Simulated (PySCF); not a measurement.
**InF (charge +1, doublet): density, localisation and related maps**

```yaml
atoms:
  - { symbol: In, position_ang: [0.0000, 0.0000, -0.2731] }
  - { symbol: F, position_ang: [0.0000, 0.0000, 1.6519] }
```

Core potentials replace the inner electrons of In.

The calculation used PySCF, PBE0/def2-TZVPPD, non-relativistic Hamiltonian with scalar-relativistic core potentials where named, at a bond length of 1.925 Å.

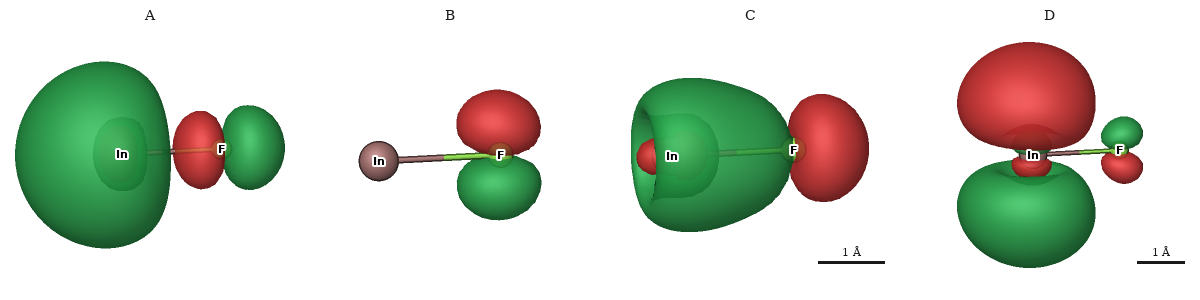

Figure 1. Four frontier β-spin orbitals, each drawn at the value that holds 80 % of its norm (green and red are the two phases), in no order; of a degenerate pair one member is drawn.

> Name the orbitals and rank them from lowest to highest energy.

Orbital C: σ, occupied in this spin, −18.07 eV; shared between the atoms (In 40 %, F 60 %).
Orbital B: π, occupied in this spin, −17.21 eV; mainly on F (95 %).
Orbital A: σ, empty in this spin, −12.32 eV; mainly on In (75 %).
Orbital D: π, empty in this spin, −7.44 eV; almost wholly on In.

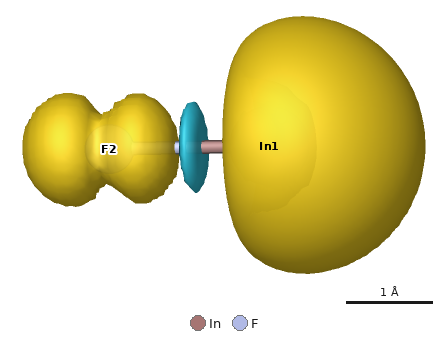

Figure 2. Isosurfaces of the spin density at +0.02 (yellow) and −0.02 e/Å³ (cyan), seen from one side.

> Describe the spin distribution.

The unpaired spin (1 electron) lies mostly on In1 (about 0.7) and F2 (about 0.3), in electrons by Hirshfeld's partition.

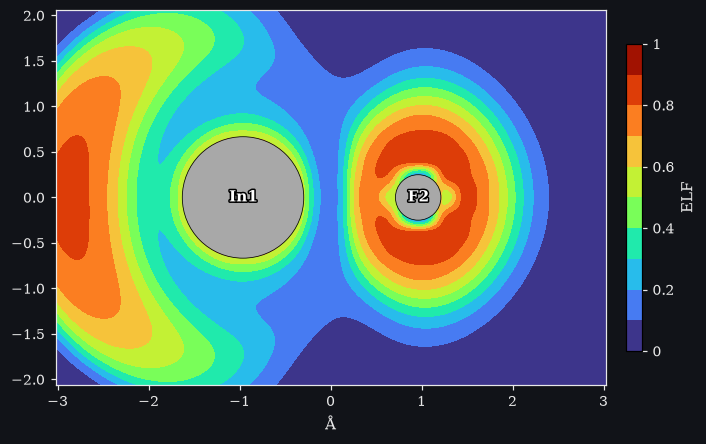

Figure 3. ELF on a plane that holds the molecular axis. Grey discs cover the atomic cores.

> Read the bonding off the picture.

The section cuts through In and F sites. In–F (1.92 Å): the ELF peaks at about 0.75 in the valence shell of F, 0.6 Å from its nucleus, and drops to about 0.15 between the two atoms. The ELF also peaks beside F2, away from the bonds: non-bonding electrons, paired or unpaired.

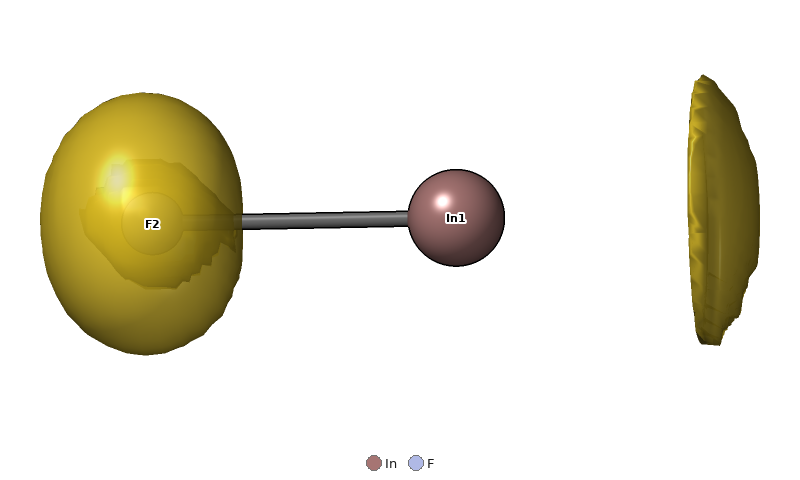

Figure 4. Isosurface of the electron localisation function at 0.75 (yellow), seen from one side. Only the valence region is drawn (cores and ρ < 0.01 e/Å³ removed).

> Where are the electrons localised?

At this value the surface marks out one lobe on In, pointing away from the bonds (non-bonding electrons) and one region wrapped around F (its valence shell).
